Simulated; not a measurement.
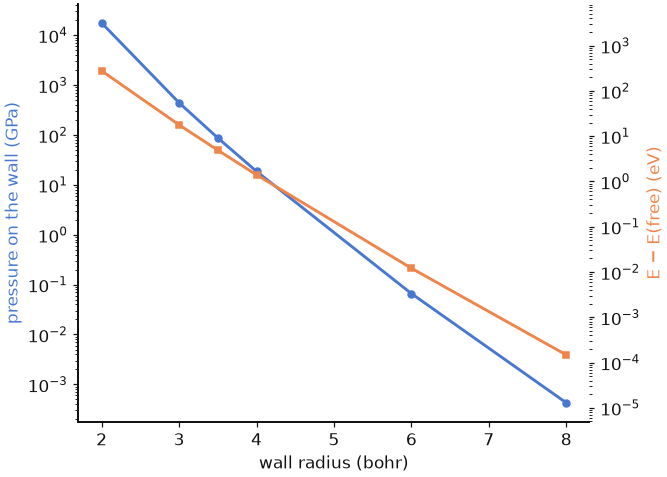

Md²⁺ (Z = 101, 99 electrons); electrons: [Rn] 5f13 (high spin). It is put inside a hard spherical wall of varying radius. Theory: scalar-relativistic Kohn-Sham, PBE, spin-polarised, spherical densities, finite nucleus (computed with the in-house radial solver). The plot shows the pressure on the wall (left axis) and the energy above the free species (right axis).

Question: How do pressure and energy grow as the wall closes in?

Answer: The pressure grows from 0.00043 GPa at 8 bohr through 19 GPa at 4 bohr to 18000 GPa at 2 bohr, and the energy above the free species from 0.000148 eV through 1.40 eV to 277.3 eV. The pressure is −dE/dV with V = 4πR³/3.

Cost: 10 timed runs behind this needed 0.22 to 0.29 s of wall time each (median 0.27 s), on one thread (processor not recorded).
